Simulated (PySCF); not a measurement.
# NMR shielding calculation of C₂H₁₁AlN₂

- system: C₂H₁₁AlN₂
- method: GIAO B97-D/pcSseg-1 NMR shielding, non-relativistic, gas phase (PySCF 2.14.0)

The geometry comes from this level: GFN2-xTB. Figures and captions count atoms from 1; the log counts them from 0 in places.

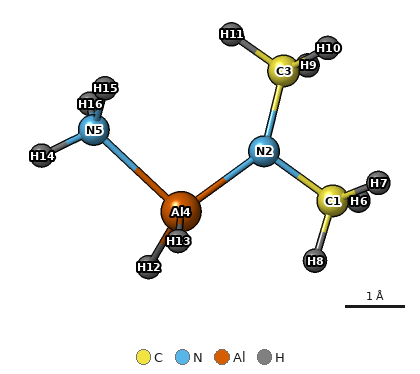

**Figure 1.** The structure (ball-and-stick view, seen at a tilt; atoms are numbered from 1 in the order of the input). Sticks mark near contacts. Bond lengths as drawn: Al–H 1.56 Å, Al–N 1.81 to 2.04 Å, C–H 1.09 to 1.10 Å, C–N 1.45 Å and H–N 1.02 Å.

Input file
```
{"job": {"kind": "nmr", "xc": "B97-D", "basis": "pcSseg-1", "pop": true}, "charge": 0, "multiplicity": 1}
C     -1.666663    -0.907098    -0.649110
N     -0.628618    -0.111366    -0.021853
C     -1.195030     0.794238     0.953901
Al     0.967079    -0.591235    -0.731864
N      2.231447     0.640093     0.299809
H     -2.208897    -1.522910     0.079614
H     -2.400111    -0.284312    -1.176888
H     -1.190319    -1.570684    -1.375961
H     -1.722666     0.247527     1.747254
H     -1.917122     1.480091     0.490347
H     -0.404589     1.387846     1.414278
H      1.532640    -1.978518    -0.293369
H      1.252087    -0.120810    -2.191625
H      3.195473     0.464363     0.032908
H      2.014771     1.616386     0.114257
H      2.132921     0.465332     1.296891
```

The first line tells a small driver script what to run in PySCF; the rest is the geometry in Å.

Launched with:
```bash
OMP_NUM_THREADS=1 python <driver script> task.json out
```

The program's output
```
coarse grid: 12744 points
cycle   1  E = -434.4837734392  dE =  1.154e-01  |g| = 6.372e-01  |ddm| = 3.339e+00
cycle   2  E = -433.0175991502  dE =  1.466e+00  |g| = 1.815e+00  |ddm| = 5.605e+00
cycle   3  E = -434.5242658342  dE = -1.507e+00  |g| = 5.393e-01  |ddm| = 5.527e+00
cycle   4  E = -434.5857815291  dE = -6.152e-02  |g| = 1.577e-01  |ddm| = 3.674e-01
cycle   5  E = -434.5923341945  dE = -6.553e-03  |g| = 6.899e-02  |ddm| = 2.625e-01
cycle   6  E = -434.5934943030  dE = -1.160e-03  |g| = 1.525e-02  |ddm| = 8.309e-02
cycle   7  E = -434.5935357604  dE = -4.146e-05  |g| = 6.391e-03  |ddm| = 1.355e-02
cycle   8  E = -434.5935450066  dE = -9.246e-06  |g| = 7.832e-04  |ddm| = 4.983e-03
final grid: 115384 points
cycle   9  E = -434.6087822299  dE = -6.273e-05  |g| = 1.324e-02  |ddm| = 2.547e-02
cycle  10  E = -434.6087214874  dE =  6.074e-05  |g| = 2.033e-02  |ddm| = 3.276e-02
cycle  11  E = -434.6088091462  dE = -8.766e-05  |g| = 3.887e-03  |ddm| = 2.599e-02
cycle  12  E = -434.6088120150  dE = -2.869e-06  |g| = 9.175e-04  |ddm| = 4.696e-03
cycle  13  E = -434.6088121964  dE = -1.814e-07  |g| = 9.623e-05  |ddm| = 6.277e-04
cycle  14  E = -434.6088121981  dE = -1.612e-09  |g| = 4.256e-05  |ddm| = 1.363e-04
cycle  15  E = -434.6088121984  dE = -3.939e-10  |g| = 9.816e-06  |ddm| = 3.722e-05
```

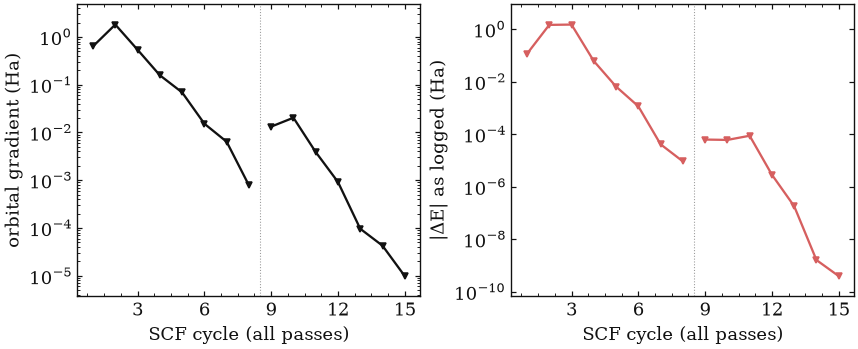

**Figure 2.** Convergence of the self-consistent field: orbital gradient and size of the energy change against the SCF cycle. The dotted line marks the change from a coarse to the final integration grid. The first 8 cycles use a coarse grid, the final grid takes over at cycle 9, and the field converges after 15 cycles in all.

```
converged SCF energy = -434.6088121984

GIAO shielding tensors (ppm)
atom      isotropic    diamagn.    paramagn.     s11        s22        s33       span
  0 C      138.274     244.782    -106.508    108.347    131.575    174.900     66.553
  1 N      248.097     326.613     -78.517    224.204    243.586    276.500     52.295
  2 C      137.986     244.162    -106.177    110.779    124.901    178.276     67.496
  3 Al     459.326     798.351    -339.025    414.658    455.141    508.179     93.521
  4 N      229.878     317.330     -87.452    216.050    234.241    239.344     23.295
  5 H       29.225      29.343      -0.118     24.629     27.253     35.794     11.165
  6 H       29.229      29.334      -0.105     24.640     27.255     35.791     11.151
  7 H       28.906      30.616      -1.710     24.420     27.414     34.885     10.465
  8 H       29.072      29.733      -0.661     24.558     27.070     35.587     11.029
  9 H       29.079      29.722      -0.643     24.575     27.075     35.587     11.012
 10 H       29.305      32.500      -3.195     24.563     28.830     34.523      9.960
 11 H       27.854      31.591      -3.737     24.702     25.825     33.036      8.334
 12 H       27.856      31.562      -3.706     24.710     25.803     33.055      8.345
 13 H       29.917      28.639       1.278     24.741     24.943     40.068     15.326
 14 H       29.555      31.236      -1.681     23.880     26.460     38.325     14.445
 15 H       29.540      31.389      -1.849     23.838     26.612     38.170     14.332
```

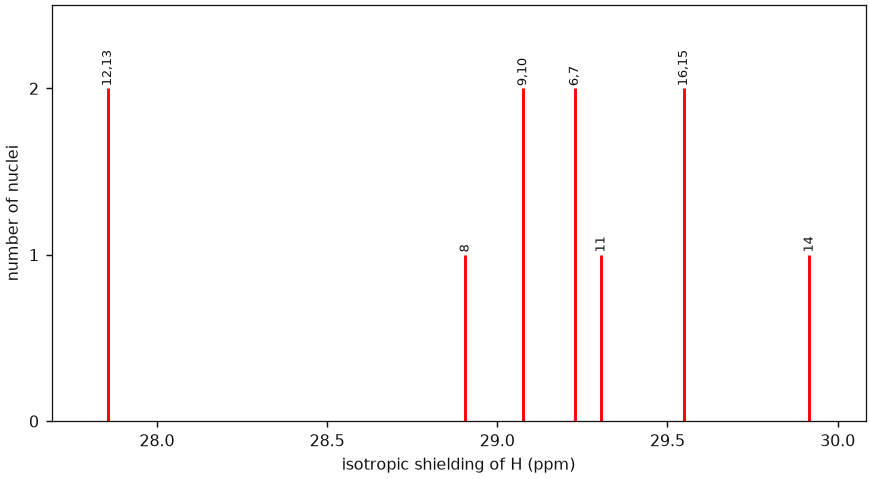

**Figure 3.** Isotropic shieldings of the hydrogen nuclei in this fixed geometry, labelled by atom number; shielding grows to the right, so chemical shift grows to the left. The least shielded is H12 (27.9 ppm), the most shielded H14 (29.9 ppm).

Key numbers

| quantity | value |
| --- | --- |
| outcome | converged |
| total energy | −434.608812 hartree |
| HOMO | −3.77 eV |
| LUMO | −0.72 eV |
| dipole moment | 5.15 D |
| isotropic shielding, C | 138.0 to 138.3 ppm |
| isotropic shielding, N | 229.9 to 248.1 ppm |
| isotropic shielding, Al | 459.3 ppm |
| isotropic shielding, H | 27.9 to 29.9 ppm |
| hardware | 1 CPU thread, shared host |
| wall time | 19 s |
| peak memory | 0.7 GiB |

Settings chosen away from the usual ones: B97-D/pcSseg-1.

Hardware: one thread of Arm Neoverse V2. The machine was shared with other jobs.
